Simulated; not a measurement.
Geometry relaxation of SnH2Cl2O (part 2 of 2)

Continued. System: SnH2Cl2O. Method: RHF/def2-SVP. The run did not end well. The input holds or restrains some coordinates. It belongs to a series of runs on one base structure; here: pulled along the bonds that form and break, towards end B.

Geometry of the input (Å):
```
Sn 0.0000  0.0000  0.0000
H  1.0906  0.0000  1.6043
O  2.0665  0.0000  0.6288
H  2.3829  -0.9521  0.5121
Cl -1.1351  1.9666  -0.8025
Cl -1.1351  -1.9666  -0.8025
```

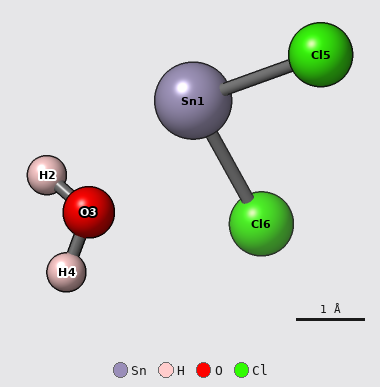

Figure 1. The geometry at step 13 of the log (ball-and-stick view, seen at a tilt; atoms are numbered from 1 in the order of the input).

```
Unfinished report: {"positions_ang":[[-1.048998481003981,0.3461937509455184,0.5036830793443494],[1.5162506271595293,-0.7166948998185954,1.505822473347744],[2.0290511172800003,-0.08587854399401627,0.9670969872806302],[2.296107667633699,-0.5988693442015104,0.20111845630707556],[-1.0418548158735559,1.8039024488170705,-1.3895390552544404],[-0.48075611519569184,-1.700753411748467,-0.6479819410253588]],"unchecked":["starts","cluster_reference","orbital_swaps","neighbouring_geometries","increment"],"mean_field":{"relativity":"none","state":{"energy":{"ev":-32875.18077986113,"hartree":-1208.1406100620175},"converged":true,"gradient_ev":0.000018966865009511252,"stability":{"kind":"minimum","curvature_ev":23.498000021798205},"curvature_floor_ev":0.00030000000000000003,"spin_squared":1.4210854715202004e-14},"others":[],"fillings":{"estimated":0,"unestimated":0,"tried":0,"untried":0,"excluded_magnetic_sites":0},"n_dropped_functions":0,"n_trapped_functions":0,"passes":{"evaluations":4,"products":23},"factors":{"origin":"Cholesky decomposition","count":962,"bound_ev":0.0005378158134837151},"gradient_stop_ev":0.00009,"reference_kind":"stationary","symmetry":{"irreps":["A"],"axes":[[0.9981926414877735,0.052070235425957505,0.030002350946999344],[-0.052835418961126764,0.9982826434921024,0.02530182217988038],[-0.028633354376736204,-0.0268412794982922,0.9992295415629138]],"occupied":[{"A":33},{"A":33}]},"held":{"pivots":960,"left_out":0,"joined":2},"density_repulsion":{"missed_ev":0.00001361086057527258,"excess_ev":0.0,"most_excess_ev":0.0001782,"are_drawn_again":false,"n_first_factors":962,"energy_change_ev":0.0,"n_dropped_ends":0}},"factors":{"origin":"Cholesky decomposition","count":962,"bound_ev":0.0005378158134837151},"n_frozen":0,"n_occupied":[33,33],"n_virtual":[53,53],"reference":{"ev":-32875.18077986113,"hartree":-1208.1406100620175},"total":{"ev":-32875.18077986113,"hartree":-1208.1406100620175},"forces_ev_per_angstrom":[[0.1376978675511108,0.09995179906467261,-0.08885817986841682],[1.19493838268365,0.814731476364844,-0.7970807962169565],[-1.1476401454767209,-1.253883571442575,0.32263609305604257],[-0.19764560784323235,0.36411951844744017,0.5174821104910341],[0.015620423521504173,-0.012612613948199635,0.010937610233369378],[-0.002970920436811335,-0.012306608484481028,0.03488316229812509]],"charge_distribution":{"dipole_moment_e_ang":[-0.10466764596046431,-0.19815164829874457,0.701520086667787],"mulliken_charges_e":[0.864300710873092,0.19642235244462203,-0.35227710623723496,0.2002387194316011,-0.4332382618516277,-0.4754464146604427],"lowdin_charges_e":[0.1816004862668379,-0.023542934534353632,0.09960942312188426,-0.02190255420707965,-0.10059325846785683,-0.13517116217941805]},"n_threads":1,"memory_gib":1.7045454550534487,"seconds":{"hamiltonian":1.481443172,"orbitals":0.0,"second_order":0.0,"solver_start":0.0,"cycles":0.0,"cycle":0.0,"perturbative":0.0,"full_ci_increment":0.0,"forces":0.0}}
this run last wrote the structure of step 25 to [file]
Error: geometry relaxation did not converge after 25 steps: max|allowed force component| = 1.25e0 eV/Å without the restraints, 6.51e-1 eV/Å with the forces of `relax.restrain` added, the figure compared with `relax.f_tol` (threshold 1.5e-1). Raise `relax.max_steps` over both its present limit and 25, loosen `relax.f_tol`, or start from a geometry closer to equilibrium; or lower a very stiff `relax.restrain[].k`, which can take fewer steps but ends farther from `at`. Where this run's directory can be resumed (`checkpoint.write`), a resume goes on for up to `relax.max_steps` more
```

## Trajectory as extended XYZ (Å, eV, eV/Å), 25 frames, from step=1 to step=25
```
6
Properties=species:S:1:pos:R:3:forces:R:3 step=1 energy=-32870.90468
Sn    0.0000    0.0000    0.0000   -2.6103   0.4305   1.4657
H     1.0906    0.0000    1.6043    1.6878  -0.1145  -1.7719
O     2.0665    0.0000    0.6288    0.5346  -2.6569   0.7417
H     2.3829   -0.9521    0.5121   -0.3248   2.4386   0.6285
Cl   -1.1351    1.9666   -0.8025    0.3557  -0.2848  -0.5138
Cl   -1.1351   -1.9666   -0.8025    0.3570   0.1870  -0.5502
6
Properties=species:S:1:pos:R:3:forces:R:3 step=2 energy=-32871.24690
Sn   -0.1634    0.0023   -0.1064   -0.1566   0.3066   2.2245
H     1.1930   -0.0007    1.6513    4.4668  -0.4207  -4.1063
O     2.1284   -0.0070    0.6949   -2.1735  -1.4486   3.4341
H     2.3839   -0.9463    0.5148   -0.3686   1.6439   0.9401
Cl   -1.1361    1.9688   -0.8071   -0.8803   1.3492  -1.2251
Cl   -1.1360   -1.9692   -0.8072   -0.8879  -1.4304  -1.2674
6
Properties=species:S:1:pos:R:3:forces:R:3 step=3 energy=-32872.08470
Sn   -0.3268    0.0050   -0.2074    1.9619   0.1000   2.8764
H     1.3415   -0.0072    1.6582    5.1234  -0.6460  -4.6868
O     2.1762   -0.0123    0.8060   -2.8734  -1.1046   4.0006
H     2.3793   -0.9369    0.5246   -0.6510   1.6377   1.2340
Cl   -1.1502    1.9886   -0.8204   -1.7907   2.8442  -1.7062
Cl   -1.1501   -1.9892   -0.8209   -1.7702  -2.8314  -1.7180
6
Properties=species:S:1:pos:R:3:forces:R:3 step=4 energy=-32873.31768
Sn   -0.4803    0.0077   -0.2877    2.6309  -0.0251   2.8983
H     1.5348   -0.0264    1.6439    1.9407  -0.6194  -1.8139
O     2.2381   -0.0233    0.9441   -0.5037  -0.8446   0.9243
H     2.3620   -0.9106    0.5532   -0.5487   1.4043   1.2326
Cl   -1.1928    2.0507   -0.8563   -1.7828   2.8756  -1.6274
Cl   -1.1919   -2.0503   -0.8569   -1.7365  -2.7909  -1.6139
6
Properties=species:S:1:pos:R:3:forces:R:3 step=5 energy=-32874.36730
Sn   -0.5231    0.0159   -0.2103    0.6547   0.0294   1.1901
H     1.6934   -0.0451    1.6931    0.7038  -0.2814  -0.5125
O     2.3713   -0.0407    1.0166   -0.1573   0.3043   0.3964
H     2.3805   -0.8929    0.6072   -0.0413  -0.0983   0.3062
Cl   -1.3304    2.1059   -0.9819   -0.5998   0.2726  -0.6956
Cl   -1.3219   -2.0953   -0.9846   -0.5600  -0.2266  -0.6847
6
Properties=species:S:1:pos:R:3:forces:R:3 step=6 energy=-32874.71412
Sn   -0.5457    0.0283   -0.0483   -0.4403   0.0499   0.0785
H     1.7911   -0.0567    1.7461    1.2607  -0.1032  -1.0905
O     2.4359   -0.0387    1.0165   -0.9914   0.1520   1.0348
H     2.4426   -0.9122    0.6556    0.1112  -0.1350   0.1716
Cl   -1.4370    2.0186   -1.1144    0.0132  -0.5073  -0.1028
Cl   -1.4170   -1.9914   -1.1153    0.0465   0.5436  -0.0916
6
Properties=species:S:1:pos:R:3:forces:R:3 step=7 energy=-32874.88153
Sn   -0.6421    0.0543    0.1138   -0.6928   0.0283  -0.5233
H     1.8461   -0.0711    1.7453    1.1951   0.1195  -1.1572
O     2.4265   -0.0295    0.9620   -0.8795  -1.7939   0.8391
H     2.5986   -0.9694    0.7548   -0.1182   1.6021   0.3621
Cl   -1.5040    1.8983   -1.2195    0.2305  -0.4316   0.2262
Cl   -1.4553   -1.8346   -1.2162    0.2650   0.4757   0.2531
6
Properties=species:S:1:pos:R:3:forces:R:3 step=8 energy=-32874.98479
Sn   -0.6858    0.0754    0.1462   -0.4957  -0.0167  -0.2881
H     1.8346   -0.0987    1.6985    0.7826   0.1771  -0.7365
O     2.3829   -0.0764    0.9050   -0.7478  -0.3643   0.9012
H     2.7527   -0.9499    0.8720    0.1205   0.1380  -0.1284
Cl   -1.5380    1.8413   -1.2447    0.1449  -0.0498   0.0957
Cl   -1.4766   -1.7438   -1.2368    0.1955   0.1157   0.1561
6
Properties=species:S:1:pos:R:3:forces:R:3 step=9 energy=-32875.04880
Sn   -0.8246    0.0602    0.2487   -0.2001  -0.0512  -0.1771
H     1.7781   -0.0830    1.6297    0.8985  -0.0541  -0.8892
O     2.2775   -0.1405    0.8030   -0.9469   0.1106   1.0071
H     2.8400   -0.8932    0.9074    0.0757  -0.0658  -0.0624
Cl   -1.4039    1.8597   -1.2239    0.0694  -0.0223   0.0249
Cl   -1.3973   -1.7552   -1.2247    0.1033   0.0829   0.0967
6
Properties=species:S:1:pos:R:3:forces:R:3 step=10 energy=-32875.06268
Sn   -0.8625    0.0441    0.2835   -0.1318  -0.0326  -0.1635
H     1.7612   -0.0870    1.6254    0.9103  -0.0498  -0.8999
O     2.2457   -0.1294    0.7888   -0.9441   0.0691   1.0204
H     2.8290   -0.8696    0.8752    0.0282  -0.0261  -0.0558
Cl   -1.3286    1.8526   -1.2157    0.0543  -0.0177   0.0222
Cl   -1.3750   -1.7627   -1.2170    0.0831   0.0571   0.0767
6
Properties=species:S:1:pos:R:3:forces:R:3 step=11 energy=-32875.07558
Sn   -0.9162    0.0191    0.3489   -0.0286   0.1338  -0.1710
H     1.7327   -0.1147    1.6524    1.0595   0.0778  -1.1415
O     2.1970   -0.0450    0.7999   -0.7683  -0.6994   1.1665
H     2.7093   -0.8517    0.7217   -0.3568   0.5812   0.0485
Cl   -1.1623    1.8312   -1.2045    0.0308  -0.0904   0.0797
Cl   -1.2906   -1.7911   -1.1782    0.0634  -0.0030   0.0179
6
Properties=species:S:1:pos:R:3:forces:R:3 step=12 energy=-32874.95207 accepted=F
Sn   -1.0168    0.0662    0.3905    0.0636   0.0135  -0.5708
H     1.6854   -0.1373    1.5759    0.9229   0.0178  -1.0875
O     2.1178   -0.1533    0.7057    1.3361  -2.0113   1.7630
H     2.8723   -0.8147    0.8294   -2.3503   2.0195  -0.5328
Cl   -1.1717    1.8683   -1.2106    0.0154  -0.2393   0.2291
Cl   -1.2172   -1.7813   -1.1507    0.0123   0.1998   0.1990
6
Properties=species:S:1:pos:R:3:forces:R:3 step=13 energy=-32875.09610
Sn   -0.9749    0.0443    0.3826    0.0740   0.0886  -0.0914
H     1.6980   -0.1501    1.6259    0.9797   0.0820  -1.0023
O     2.1424   -0.0646    0.7681   -0.9064  -0.3029   1.1203
H     2.7125   -0.8228    0.6979   -0.1733   0.1942  -0.0116
Cl   -1.1071    1.8328   -1.1993   -0.0022  -0.0210   0.0086
Cl   -1.2010   -1.7916   -1.1350    0.0282  -0.0409  -0.0236
6
Properties=species:S:1:pos:R:3:forces:R:3 step=14 energy=-32875.09842
Sn   -1.0097    0.0645    0.4156    0.1235   0.0974  -0.1542
H     1.6749   -0.1958    1.6293    1.0619   0.1781  -1.1413
O     2.1107   -0.0417    0.7730   -0.9096  -0.5523   1.2202
H     2.6580   -0.8086    0.6210   -0.2776   0.3340   0.0447
Cl   -1.0495    1.8214   -1.2056   -0.0206  -0.0151   0.0287
Cl   -1.1146   -1.7920   -1.0931    0.0224  -0.0422   0.0018
6
Properties=species:S:1:pos:R:3:forces:R:3 step=15 energy=-32875.10739
Sn   -1.0147    0.1046    0.4196    0.1292   0.0417  -0.1055
H     1.6547   -0.2623    1.6379    1.0803   0.3156  -1.1144
O     2.1008   -0.0142    0.8087   -0.9206  -0.8942   1.0664
H     2.5536   -0.8069    0.5186   -0.3029   0.5108   0.1580
Cl   -1.0293    1.8438   -1.2183   -0.0221  -0.0483  -0.0241
Cl   -0.9954   -1.8171   -1.0262    0.0360   0.0744   0.0196
6
Properties=species:S:1:pos:R:3:forces:R:3 step=16 energy=-32875.08959 accepted=F
Sn   -1.0198    0.1717    0.4801    0.1634  -0.0113  -0.4789
H     1.6447   -0.3667    1.6581    1.2028   0.5600  -1.2679
O     2.0939   -0.0027    0.8676   -0.8452  -1.9707   0.5922
H     2.4182   -0.7891    0.3858   -0.5283   1.3150   0.7646
Cl   -1.0313    1.7943   -1.2820   -0.0266  -0.0105   0.1487
Cl   -0.8359   -1.7596   -0.9694    0.0340   0.1175   0.2413
6
Properties=species:S:1:pos:R:3:forces:R:3 step=17 energy=-32875.12408
Sn   -1.0097    0.1448    0.4299    0.1219   0.0501  -0.1146
H     1.6461   -0.3122    1.6376    1.0050   0.3021  -0.9168
O     2.1027   -0.0242    0.8321   -1.0546  -0.5440   0.9711
H     2.5069   -0.8085    0.4776   -0.0966   0.1715   0.0463
Cl   -1.0627    1.8431   -1.2490   -0.0124  -0.0322  -0.0137
Cl   -0.9135   -1.7952   -0.9881    0.0366   0.0526   0.0277
6
Properties=species:S:1:pos:R:3:forces:R:3 step=18 energy=-32875.13429
Sn   -1.0200    0.1907    0.4420    0.1386   0.0430  -0.1571
H     1.6252   -0.3816    1.6259    1.0088   0.3546  -0.8809
O     2.0879   -0.0384    0.8461   -1.0799  -0.5203   0.9743
H     2.4998   -0.7948    0.4463   -0.0841   0.1028   0.0088
Cl   -1.0889    1.8445   -1.2818   -0.0071  -0.0333   0.0082
Cl   -0.8342   -1.7725   -0.9383    0.0237   0.0533   0.0467
6
Properties=species:S:1:pos:R:3:forces:R:3 step=19 energy=-32875.12642 accepted=F
Sn   -1.0007    0.2467    0.4435    0.0907   0.0915  -0.0883
H     1.6109   -0.4947    1.6331    1.2208   0.7060  -1.1041
O     2.0958   -0.0364    0.9173   -1.0290  -1.6993   0.4840
H     2.4024   -0.7530    0.3411   -0.3567   0.8979   0.6679
Cl   -1.1116    1.8460   -1.3316    0.0189  -0.0613   0.0094
Cl   -0.7269   -1.7606   -0.8631    0.0552   0.0652   0.0311
6
Properties=species:S:1:pos:R:3:forces:R:3 step=20 energy=-32875.14127
Sn   -1.0091    0.2178    0.4428    0.1121   0.0799  -0.1093
H     1.6195   -0.4356    1.6303    1.0512   0.4472  -0.9022
O     2.0934   -0.0382    0.8817   -1.0916  -0.7512   0.8666
H     2.4512   -0.7751    0.3958   -0.1182   0.2251   0.1118
Cl   -1.1022    1.8434   -1.3070    0.0049  -0.0374   0.0044
Cl   -0.7830   -1.7643   -0.9035    0.0415   0.0364   0.0286
6
Properties=species:S:1:pos:R:3:forces:R:3 step=21 energy=-32875.14833
Sn   -1.0144    0.2467    0.4642    0.1208   0.0881  -0.1711
H     1.6060   -0.4846    1.6202    1.0675   0.4939  -0.8845
O     2.0853   -0.0464    0.8979   -1.1244  -0.7689   0.8506
H     2.4215   -0.7562    0.3598   -0.1054   0.1946   0.1070
Cl   -1.1041    1.8227   -1.3306    0.0014   0.0001   0.0369
Cl   -0.7246   -1.7343   -0.8713    0.0402  -0.0079   0.0610
6
Properties=species:S:1:pos:R:3:forces:R:3 step=22 energy=-32875.15644
Sn   -1.0152    0.2759    0.4474    0.0980   0.0898   0.0261
H     1.5807   -0.5441    1.5985    1.0984   0.5657  -0.8615
O     2.0747   -0.0575    0.9172   -1.1638  -0.8455   0.7750
H     2.3822   -0.7284    0.3151   -0.0975   0.1942   0.1419
Cl   -1.1075    1.8552   -1.3406    0.0226  -0.0449  -0.0591
Cl   -0.6451   -1.7532   -0.7975    0.0423   0.0408  -0.0224
6
Properties=species:S:1:pos:R:3:forces:R:3 step=23 energy=-32875.16683
Sn   -1.0361    0.3263    0.4821    0.1462   0.0426  -0.0965
H     1.5459   -0.6447    1.5612    1.2361   0.7955  -0.9763
O     2.0474   -0.0768    0.9434   -1.1787  -1.3269   0.5023
H     2.3091   -0.6716    0.2353   -0.2220   0.4579   0.5250
Cl   -1.0816    1.8300   -1.3740    0.0203  -0.0357  -0.0024
Cl   -0.5149   -1.7152   -0.7079   -0.0019   0.0665   0.0478
6
Properties=species:S:1:pos:R:3:forces:R:3 step=24 energy=-32875.13008 accepted=F
Sn   -1.0152    0.3563    0.5006    0.0378   0.1604   0.0154
H     1.5244   -0.7796    1.5007    1.4812   1.2438  -0.9459
O     2.0513   -0.0931    1.0268   -1.3479  -2.1074  -0.7522
H     2.2364   -0.5092    0.1555   -0.2767   0.7391   1.6654
Cl   -1.0258    1.7873   -1.4136    0.0412  -0.0136  -0.0012
Cl   -0.5011   -1.7138   -0.6298    0.0644  -0.0223   0.0185
6
Properties=species:S:1:pos:R:3:forces:R:3 step=25 energy=-32875.18078
Sn   -1.0490    0.3462    0.5037    0.1377   0.1000  -0.0889
H     1.5163   -0.7167    1.5058    1.1949   0.8147  -0.7971
O     2.0291   -0.0859    0.9671   -1.1476  -1.2539   0.3226
H     2.2961   -0.5989    0.2011   -0.1976   0.3641   0.5175
Cl   -1.0419    1.8039   -1.3895    0.0156  -0.0126   0.0109
Cl   -0.4808   -1.7008   -0.6480   -0.0030  -0.0123   0.0349
```

## What the run reported

```csv
quantity,value
outcome,not converged
hardware,"1 thread of Arm Neoverse V2, 24 GiB of memory available, shared host"
wall time,43 s
peak memory,0.18 GiB
```

The run did not converge: “geometry relaxation did not converge after 25 steps: max|allowed force component| = 1.25e0 eV/Å without the restraints, 6.51e-1 eV/Å with the forces of `relax.restrain` added, the figure compared with `relax.f_tol` (threshold 1.5e-1). Raise `relax.max_steps` over both its present limit and 25, loosen `relax.f_tol`, or start from a geometry closer to equilibrium …” Its last values aren't those of a finished run.
